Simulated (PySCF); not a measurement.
# SN (doublet): what the fields show

```xyz
2

S     0.0000    0.0000   -0.4599
N     0.0000    0.0000    1.0501
```

Method: PySCF, PBE0/6-31G(d,p), non-relativistic, at a bond length of 1.510 Å.

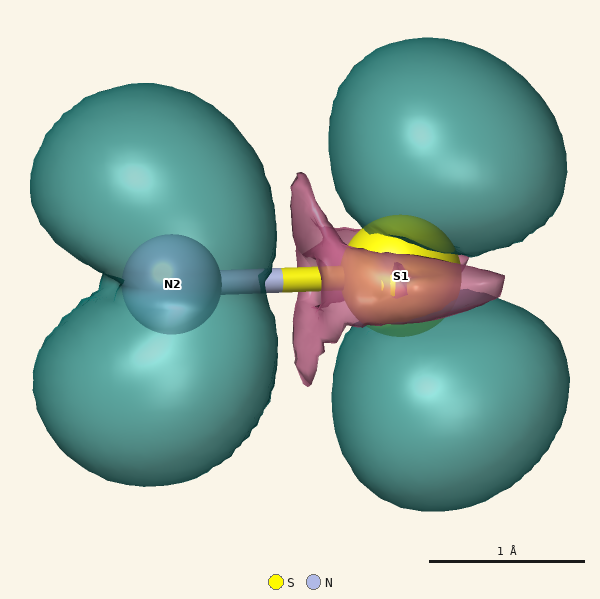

Figure 1. Isosurfaces of the spin density at +0.02 (teal) and −0.02 e/Å³ (pink), seen from one side.

Question: Which atoms carry the spin?

Answer: The unpaired spin (1 electron) lies mostly on N2 (about 0.6) and S1 (about 0.4), in electrons by Hirshfeld's partition.

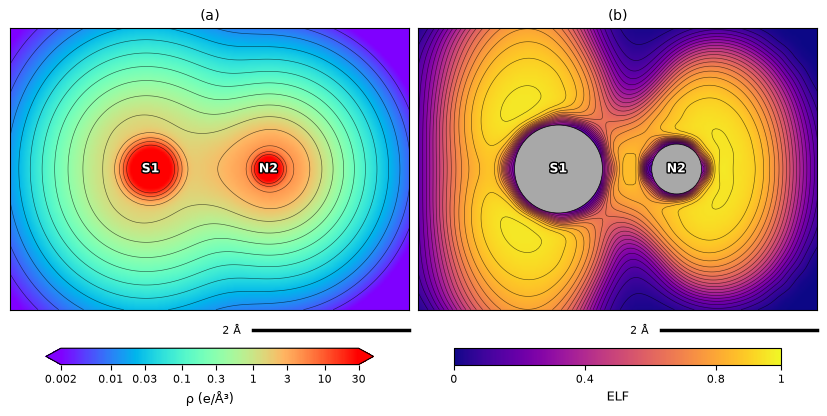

Figure 2. (a) total electron density; (b) electron localisation function on a plane that holds the molecular axis. Grey discs cover the atomic cores in the ELF map.

Question: Interpret the plot.

Answer: The plane passes through S and N nuclei.
S–N (1.51 Å): ρ is about 2.1 e/Å³ halfway; the ELF peaks at about 0.85 between the atoms: a covalent bond.
The ELF also peaks beside S1 and N2, away from the bonds: non-bonding electrons, paired or unpaired.

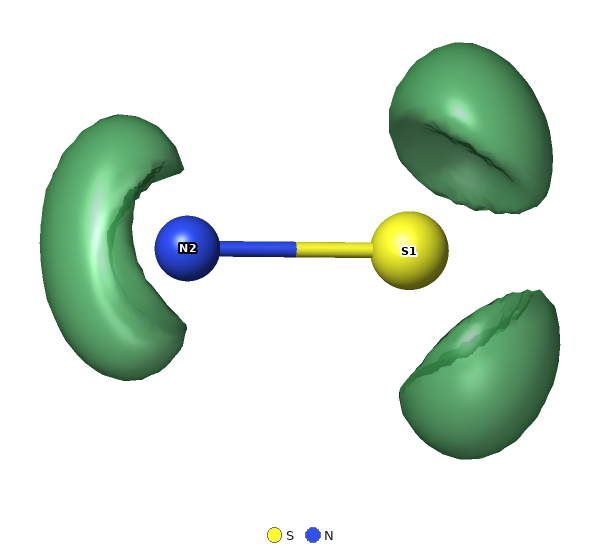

Figure 3. Isosurface of the ELF at 0.9 (green), seen from one side. Core shells and regions of very low density are left out.

Question: Describe the localisation domains.

Answer: The ELF exceeds this value in one lobe on N, pointing away from the bonds (non-bonding electrons) and two lobes on S, pointing away from the bonds (non-bonding electrons, which may merge into one lobe).

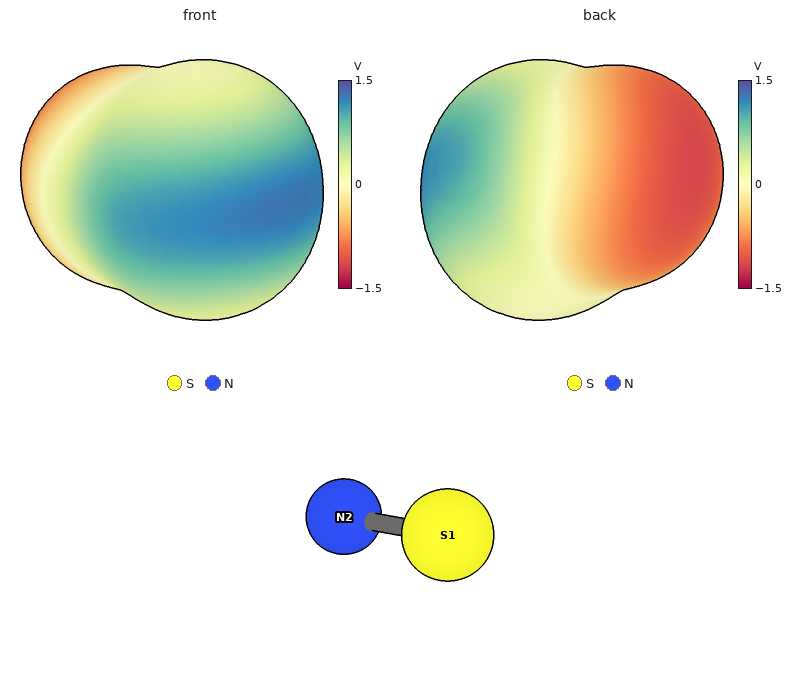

Figure 4. The molecular electrostatic potential painted on the density surface at 0.002 e/bohr³, seen from the front and from behind; red is negative and blue positive. The bare structure is drawn below in the same view.

Question: Which sites attract a positive test charge, and which a negative one?

Answer: A positive charge is drawn to the negative regions and a negative charge to the positive ones. The most negative region (about −1.1 V) lies over N2, the most positive (about +1.3 V) over S1. N2 is a likely acceptor of a hydrogen bond.
